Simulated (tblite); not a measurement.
**Run report: C7H5N, molecular dynamics (part 1 of 2)**

System: C7H5N, SMILES C#Cc1ccncc1.
Method: GFN2-xTB Langevin dynamics, gas phase (tblite 0.8.0).

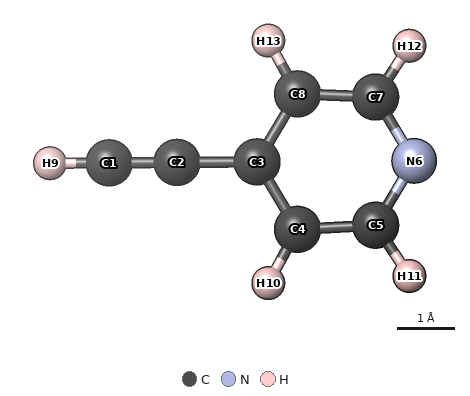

*The input geometry (ball-and-stick view, seen on its broad side; atoms are numbered from 1 in the order of the input).*

Summary:

```json
{"quantity": "outcome", "value": "finished"}
{"quantity": "mean temperature over the second half", "value": "421 K"}
{"quantity": "trajectory", "value": "25 frames kept, 12600 fs"}
{"quantity": "hardware", "value": "1 CPU thread, shared host"}
{"quantity": "wall time", "value": "65 s"}
{"quantity": "peak memory", "value": "0.46 GiB"}
```

The input:
```
{"job": {"dt": 1.5, "steps": 8000, "equilibration": 400, "friction": 0.005, "h_mass": 4.0, "temperature": 450, "xc": "GFN2-xTB", "basis": "xTB", "kind": "md"}, "charge": 0, "multiplicity": 1}
C      3.111058    -0.122886    -0.101165
C      1.912172    -0.075558    -0.064473
C      0.498462    -0.019492    -0.021012
C     -0.173735     1.199599    -0.123070
C     -1.556862     1.190145    -0.074061
N     -2.278427     0.090047     0.064742
C     -1.638776    -1.063910     0.161492
C     -0.260282    -1.182031     0.125168
H      4.158928    -0.164454    -0.133875
H      0.376772     2.120936    -0.236748
H     -2.120965     2.110941    -0.149369
H     -2.268080    -1.937490     0.274258
H      0.222183    -2.143902     0.207202
```

The first line tells a small driver script what to run in tblite; the rest is the geometry in Å.

Launched with:
```bash
OMP_NUM_THREADS=1 python <driver script> task.json out
```

What the program printed:
```
t/fs     T/K   E - E0/eV
     0.0    321.2    -0.0000
   525.0    346.7     0.5145
  1050.0    408.8     0.4370
  1575.0    511.1     0.7658
  2100.0    392.9     0.7367
  2625.0    295.1     0.8132
  3150.0    494.4     0.5710
  3675.0    339.4     0.8328
  4200.0    308.1     0.4538
  4725.0    247.3     0.8478
  5250.0    507.0     0.5855
  5775.0    357.7     0.6194
  6300.0    347.0     0.4269
  6825.0    403.1     0.7904
  7350.0    347.5     0.3311
  7875.0    490.4     0.4761
  8400.0    615.7     0.5551
  8925.0    437.7     0.6454
  9450.0    483.1     0.7491
  9975.0    418.0     0.4298
 10500.0    393.5     0.6627
 11025.0    387.3     0.4405
 11550.0    285.6     0.5107
 12075.0    456.4     0.4859
 12600.0    401.5     0.6387
```

Trajectory as extended XYZ (Å, eV, eV/Å), 25 frames, from step=0 to step=8400:
```
13
Properties=species:S:1:pos:R:3:forces:R:3 step=0 time_fs=0.0 energy=-554.24105 temperature=321.2
C     3.1111   -0.1229   -0.1012    0.0030   0.0000  -0.0010
C     1.9122   -0.0756   -0.0645   -0.0030   0.0010   0.0000
C     0.4985   -0.0195   -0.0210   -0.0010  -0.0010   0.0000
C    -0.1737    1.1996   -0.1231    0.0000   0.0000   0.0000
C    -1.5569    1.1901   -0.0741    0.0000   0.0010   0.0010
N    -2.2784    0.0900    0.0647    0.0020   0.0010   0.0000
C    -1.6388   -1.0639    0.1615    0.0010   0.0010   0.0000
C    -0.2603   -1.1820    0.1252    0.0010  -0.0010   0.0000
H     4.1589   -0.1645   -0.1339    0.0010   0.0000   0.0010
H     0.3768    2.1209   -0.2367   -0.0010   0.0000  -0.0010
H    -2.1210    2.1109   -0.1494   -0.0010   0.0000   0.0000
H    -2.2681   -1.9375    0.2743    0.0020   0.0020  -0.0010
H     0.2222   -2.1439    0.2072   -0.0010  -0.0030   0.0010
13
Properties=species:S:1:pos:R:3:forces:R:3 step=350 time_fs=525.0 energy=-553.72659 temperature=346.7
C     3.0525    1.5074    0.1683    2.4110   0.7310   0.9910
C     1.9309    1.1276    0.0721   -0.9550  -0.1730  -0.1880
C     0.6514    0.6103   -0.0896   -2.9250   1.1240  -0.7800
C    -0.5688    1.4097   -0.0733    2.7630   0.3300   0.4930
C    -1.7623    0.8079    0.1125   -1.6390  -0.3560   0.2100
N    -1.9554   -0.5275    0.0590    0.9320  -0.0260  -0.3980
C    -0.8920   -1.2793   -0.2328    0.6740   2.3370   0.6590
C     0.4236   -0.7189   -0.2976   -1.1140  -1.1980   0.6680
H     4.0203    1.8013    0.5455   -0.8200  -0.1630  -0.6750
H    -0.4093    2.4815   -0.0341   -0.3540  -0.0410   0.0550
H    -2.6613    1.4409    0.3700    0.8710  -0.9000  -0.4780
H    -0.9928   -2.3304   -0.2433   -0.3350  -0.7350  -0.2160
H     1.2868   -1.3287   -0.2509    0.4910  -0.9300  -0.3430
13
Properties=species:S:1:pos:R:3:forces:R:3 step=700 time_fs=1050.0 energy=-553.80402 temperature=408.8
C     2.7024    0.2949    2.4024    1.2900   0.9840   0.9620
C     1.7311   -0.0430    1.7950   -1.4750  -0.4950  -0.5430
C     0.4798   -0.4127    1.1743    0.3850   1.6570   0.9000
C    -0.5861    0.5532    1.2548    0.8630  -0.3630  -0.0580
C    -1.7130    0.2417    0.5738   -3.1040  -0.2340  -0.3300
N    -2.0183   -0.9475    0.0373    1.1270   0.3500  -0.1870
C    -1.0182   -1.7821   -0.0065    0.6980  -1.6250   0.0030
C     0.2682   -1.6103    0.5193   -0.3780   1.0130  -0.0560
H     3.5096    0.7658    2.9547   -0.7400  -0.7460  -0.6880
H    -0.6169    1.5103    1.7787    0.7940  -0.4590  -0.1310
H    -2.6525    0.8454    0.4998    1.1640   0.2120   0.4070
H    -1.1903   -2.7591   -0.4330   -0.3920  -0.1450  -0.2620
H     1.0838   -2.3052    0.3995   -0.2310  -0.1490  -0.0170
13
Properties=species:S:1:pos:R:3:forces:R:3 step=1050 time_fs=1575.0 energy=-553.47528 temperature=511.1
C     2.5804   -0.3884    1.7904   -2.4640  -0.7840  -0.4120
C     1.4484   -0.7753    1.5961    1.5540   1.0060   0.4660
C     0.1068   -1.1115    1.4576   -1.7410   1.3720  -2.6070
C    -0.7944   -0.2575    0.6804    0.8300  -1.5820   0.9540
C    -2.0758   -0.7438    0.5967   -1.7600   0.7350   0.0540
N    -2.4747   -1.9563    0.9272   -0.6490  -0.2520   0.1320
C    -1.6338   -2.7479    1.5072    1.4420  -0.8760   0.4740
C    -0.3486   -2.3655    1.8238    1.0240   1.3750   0.8040
H     3.5146   -0.0024    1.8279    1.5930   0.4400   0.1700
H    -0.5202    0.6051    0.1091    0.3250   0.3740   0.4210
H    -3.0069   -0.1698    0.3831    1.1730   0.1870  -0.5790
H    -1.8203   -3.7679    1.7384   -0.9760  -0.6500  -0.0300
H     0.4057   -2.7774    2.4651   -0.3500  -1.3450   0.1540
13
Properties=species:S:1:pos:R:3:forces:R:3 step=1400 time_fs=2100.0 energy=-553.50436 temperature=392.9
C     3.0282   -0.9737    1.8232    4.2450   1.8050   1.1410
C     2.0035   -1.3624    1.4434   -4.0600  -1.4460  -0.8560
C     0.7551   -1.9405    1.6654   -1.6940   0.7490  -0.1740
C    -0.3833   -1.1347    1.9185   -1.1320  -2.8440  -0.1640
C    -1.6166   -1.7883    2.1738    0.6920   0.1000   0.3250
N    -1.7095   -3.1156    2.4151    0.9320   1.1140  -0.7150
C    -0.5815   -3.8109    2.2565    0.0010  -0.6860  -0.1580
C     0.6426   -3.3103    1.7662   -0.4300  -0.8910   1.4580
H     3.9264   -0.4915    1.9187    1.1680   0.4310   0.0850
H    -0.4130   -0.1020    1.9700    0.4460   1.6360  -0.2610
H    -2.5165   -1.1248    2.2626    0.7330  -1.0860   0.0720
H    -0.6493   -4.8957    2.5127   -0.0540   0.9530  -0.2290
H     1.5723   -3.9052    1.8217   -0.8490   0.1660  -0.5230
13
Properties=species:S:1:pos:R:3:forces:R:3 step=1750 time_fs=2625.0 energy=-553.42780 temperature=295.1
C     3.1384   -1.7053    1.6622   -1.6150  -0.8330  -0.1910
C     2.0041   -2.1146    1.5669   -1.7540  -0.1170   0.8370
C     0.5592   -2.5303    1.8026    3.0780   0.8990  -1.3640
C    -0.4791   -1.5997    1.5778   -0.0400  -1.1590   1.2030
C    -1.7872   -2.0811    1.9096    3.2950  -0.6510  -0.0750
N    -1.8575   -3.3646    2.2757   -3.0620   1.8140   0.1240
C    -0.8911   -4.2118    2.3490   -0.0810  -0.9000   0.4540
C     0.4081   -3.8854    2.1390    0.8580   0.7480  -1.2150
H     4.1649   -1.6082    1.6317    0.7290   0.3550  -0.0770
H    -0.1291   -0.6040    1.3110   -0.6950  -0.1720  -0.0040
H    -2.6231   -1.4212    1.9788   -0.4600  -0.1850  -0.2130
H    -1.1813   -5.1880    2.6940   -0.1360  -0.4230  -0.0820
H     1.1856   -4.6412    1.9888   -0.1150   0.6230   0.6040
13
Properties=species:S:1:pos:R:3:forces:R:3 step=2100 time_fs=3150.0 energy=-553.67005 temperature=494.4
C     3.0519   -2.3195    2.6793    2.8420   0.4790  -0.1250
C     1.8947   -2.3672    2.4560   -3.8170  -0.3350  -0.3790
C     0.4742   -2.6025    2.5131   -0.5080   0.8400  -2.0430
C    -0.4870   -2.2300    1.4804    4.0710   1.0250   0.7900
C    -1.7920   -2.4674    1.6971   -1.8350   0.7010  -1.1040
N    -2.2819   -3.0238    2.7709    0.5540  -1.3330   1.3110
C    -1.3895   -3.5160    3.6759   -2.2510   1.8480  -1.9240
C    -0.0625   -3.2423    3.5936    0.8820  -1.9070   1.1450
H     4.0753   -2.1000    2.5487   -0.0460  -0.1750   0.3110
H    -0.0638   -1.6028    0.6719   -0.5990  -0.7090   0.2460
H    -2.5500   -2.1307    0.9469    0.5910  -0.3050   0.6010
H    -1.8920   -3.9420    4.4876   -0.1950  -0.7710   1.1010
H     0.5432   -3.7965    4.3095    0.3120   0.6410   0.0710
13
Properties=species:S:1:pos:R:3:forces:R:3 step=2450 time_fs=3675.0 energy=-553.40823 temperature=339.4
C     4.1876   -0.5370    3.2690    2.4050   1.4270   0.2870
C     3.1542   -1.0888    3.0920   -0.7720  -1.1540  -1.2210
C     2.0544   -1.8060    2.5999   -1.5480   1.1660  -1.8720
C     1.5036   -1.4568    1.2363   -1.2510  -0.6070   3.3640
C     0.1315   -1.7874    1.0552    1.2210  -1.0720   0.0070
N    -0.5585   -2.5141    1.9494    0.8390   0.3120   1.3460
C    -0.0007   -2.8296    3.1404    0.3840  -0.3450  -0.4680
C     1.3252   -2.5592    3.5236   -0.6180   0.3900  -1.0910
H     5.0891    0.0193    3.4030   -0.5820  -0.3080   0.2190
H     2.0136   -0.7249    0.6362    0.1440  -0.2860  -0.1040
H    -0.4275   -1.6390    0.0957    0.7210   0.1390   0.9850
H    -0.5572   -3.3692    3.9142   -0.4680   0.1860  -0.7600
H     1.7591   -2.8023    4.5070   -0.4760   0.1510  -0.6910
13
Properties=species:S:1:pos:R:3:forces:R:3 step=2800 time_fs=4200.0 energy=-553.78721 temperature=308.1
C     5.3848    0.2772    2.7476   -1.5610  -0.6300  -0.1410
C     4.2865   -0.2025    2.6666   -0.6490  -0.4110  -0.7300
C     3.0875   -0.8926    2.2606    0.6110   0.5730  -1.0090
C     2.3141   -0.4532    1.1646    0.6000   0.1610   0.8400
C     1.2697   -1.2171    0.7188    0.4740   0.5310   0.3300
N     0.9431   -2.3455    1.2712   -1.2150  -1.6940   1.2310
C     1.6085   -2.8137    2.3278    1.9940   1.9740  -1.4140
C     2.8039   -2.1486    2.7396   -1.8540  -0.8650  -0.1700
H     6.2446    0.8006    2.8408    1.4960   0.7710   0.3340
H     2.5308    0.4130    0.6039    0.4040   1.0180  -0.0800
H     0.6776   -0.8271   -0.0769   -0.3840  -0.2300  -0.5840
H     1.3543   -3.7657    2.6989   -0.3510  -0.7160   0.3180
H     3.5064   -2.6227    3.3588    0.4350  -0.4830   1.0770
13
Properties=species:S:1:pos:R:3:forces:R:3 step=3150 time_fs=4725.0 energy=-553.39327 temperature=247.3
C     4.3406    1.9484    3.1366   -0.2040  -1.9080  -1.4950
C     4.0029    0.8663    2.6420   -2.2780   1.5290   0.8440
C     2.8198   -0.0029    2.2761    1.7060   0.9540   0.1240
C     1.5569    0.5740    2.0074    2.8870   0.7620   0.7890
C     0.5896   -0.2870    1.6308   -2.1130   0.9200   0.3640
N     0.6973   -1.5620    1.4260    0.6670  -2.1060  -0.4260
C     1.8998   -2.1521    1.5730   -0.2280   3.2830   0.7260
C     2.9570   -1.3677    2.0732    1.1710  -1.1150  -0.8280
H     4.8720    2.8618    3.2858   -0.0410  -0.6220   0.1800
H     1.4866    1.6543    2.0689   -0.3580  -0.2540   0.0350
H    -0.4083    0.1768    1.5955    0.0790  -0.6400  -0.4540
H     2.0964   -3.1198    1.2362   -0.2670  -1.2500  -0.2080
H     3.9790   -1.8301    2.0888   -1.0210   0.4460   0.3490
13
Properties=species:S:1:pos:R:3:forces:R:3 step=3500 time_fs=5250.0 energy=-553.65557 temperature=507.0
C     4.7304    1.1390    4.4047    2.5130   1.3760   2.3030
C     3.8252    0.9436    3.6835   -3.1860  -0.5410  -2.1340
C     2.7018    0.3824    3.0219   -0.4620  -0.8270  -0.5830
C     1.5624    1.0985    2.5571    0.5730  -3.2540   0.1460
C     0.4940    0.3503    2.0205    0.3170   1.1150   0.4450
N     0.5279   -0.9631    1.8935   -0.7220   0.2390   0.4280
C     1.5174   -1.5929    2.4641    1.5820  -1.8960  -0.0880
C     2.6892   -1.0353    2.9575   -1.1160   1.6900   0.1540
H     5.3608    1.6693    5.0605    0.3380  -0.3560  -0.1090
H     1.5533    2.0826    2.8240   -0.4210   2.4080   0.0830
H    -0.4778    0.8286    1.7976    0.7880  -0.1980  -0.2210
H     1.4988   -2.7040    2.5024   -0.4200   0.6870  -0.3150
H     3.4629   -1.5610    3.4692    0.2150  -0.4420  -0.1110
13
Properties=species:S:1:pos:R:3:forces:R:3 step=3850 time_fs=5775.0 energy=-553.62166 temperature=357.7
C     2.2312    0.9409    6.4824   -1.4080  -0.6320  -2.0310
C     1.6689    0.7521    5.4105    0.9690   0.9630   3.0430
C     1.2835    0.5403    4.0978   -0.5080   0.5420  -0.9740
C     0.1037    1.0178    3.4247    2.2340   0.4000   1.1860
C     0.0426    0.6058    2.1152   -0.3870   0.1150  -0.2760
N     0.8495   -0.1843    1.4367    1.4200  -0.8130   1.1610
C     1.9411   -0.6215    2.1204   -0.6960   0.6610  -1.2660
C     2.2473   -0.1930    3.3916   -1.2380  -0.9860  -0.6610
H     2.5104    0.9042    7.4839    0.2460   0.2110   0.3210
H    -0.4993    1.8713    3.8226    0.3710  -1.3760  -0.2050
H    -0.7871    0.9539    1.5661   -0.9010   0.3250  -0.8520
H     2.6725   -1.2645    1.6243   -0.5330   0.2130  -0.2440
H     3.0991   -0.6882    3.7947    0.4310   0.3760   0.7980
13
Properties=species:S:1:pos:R:3:forces:R:3 step=4200 time_fs=6300.0 energy=-553.81417 temperature=347.0
C     2.7178    0.5846    7.5594    0.8880  -0.1740   4.0450
C     2.5884    0.6664    6.3988    0.0780   0.3890  -4.0570
C     2.5373    0.8019    4.9732   -0.5490  -1.1030   0.3510
C     1.6716    1.7246    4.4075   -0.6250   1.0150   0.2110
C     1.5474    1.8578    3.0528    1.7490  -1.9870  -0.6710
N     2.2539    1.0008    2.2092   -1.8210   2.1690  -0.0440
C     3.0060    0.0888    2.7051    0.6110  -1.3400   2.4110
C     3.1463   -0.1070    4.1251    0.2170   1.1340  -1.0670
H     2.9968    0.5540    8.5881   -0.4700  -0.0720  -0.4720
H     1.1166    2.3656    5.0811   -0.0500   0.1210  -0.0990
H     0.9181    2.6132    2.6402   -0.1150   0.0620  -0.5200
H     3.5173   -0.6528    2.0783   -0.3180   0.6390  -0.1010
H     3.8461   -0.7708    4.5574    0.4060  -0.8540   0.0140
```

Hardware used: one thread of Arm Neoverse N1. The machine was shared with other jobs.
